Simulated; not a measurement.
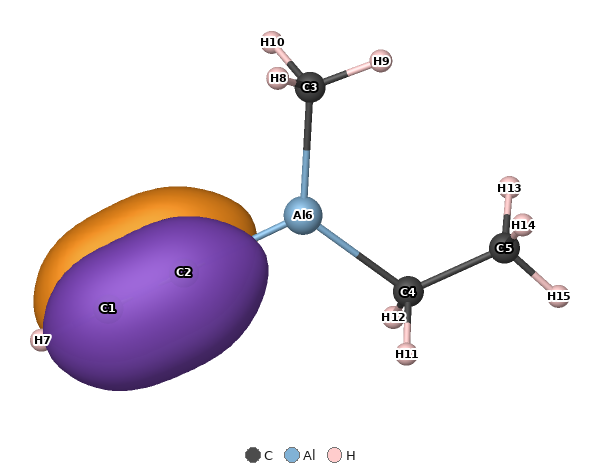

Figure 1: C₅H₉Al. The HOMO−1 at ±0.1 Å⁻³ᐟ² (orange and purple are the two phases), seen at a tilt.

Geometry: B3LYP/def2-SVP.

Method: isolated molecule in a Gaussian basis; Kohn-Sham density functional theory, functional PBE0.

```yaml
atoms:
  - { symbol: C, position_ang: [2.9399, 0.5372, -0.6104] }
  - { symbol: C, position_ang: [1.8615, 0.4830, -0.0357] }
  - { symbol: C, position_ang: [-0.0193, 1.3445, 2.5722] }
  - { symbol: C, position_ang: [-1.2596, -0.6540, -0.0055] }
  - { symbol: C, position_ang: [-2.6278, -0.7396, 0.6904] }
  - { symbol: Al, position_ang: [0.1602, 0.3954, 0.8666] }
  - { symbol: H, position_ang: [3.8881, 0.5858, -1.1156] }
  - { symbol: H, position_ang: [0.2495, 2.4102, 2.4615] }
  - { symbol: H, position_ang: [-1.0343, 1.2944, 2.9988] }
  - { symbol: H, position_ang: [0.6793, 0.9313, 3.3223] }
  - { symbol: H, position_ang: [-1.3751, -0.2484, -1.0303] }
  - { symbol: H, position_ang: [-0.8501, -1.6701, -0.1726] }
  - { symbol: H, position_ang: [-2.5514, -1.1882, 1.6955] }
  - { symbol: H, position_ang: [-3.0854, 0.2556, 0.8230] }
  - { symbol: H, position_ang: [-3.3499, -1.3504, 0.1212] }
```

**Where does this orbital lie, and at what energy?**

It lies mainly on C2 (about 45 %) and C1 (about 45 %); π-bonding across C2–C1. Its energy is −8.08 eV.

The run behind this (15 atoms in its input) needed 8.7 s (wall time) on 2 threads of Arm Neoverse V1. Command: `dft run input.yaml --threads 2 --pin off --max-ram 5220MiB --events-out events.jsonl --progress --plain --runs-dir runs`. The host was shared, and the program was a development build.
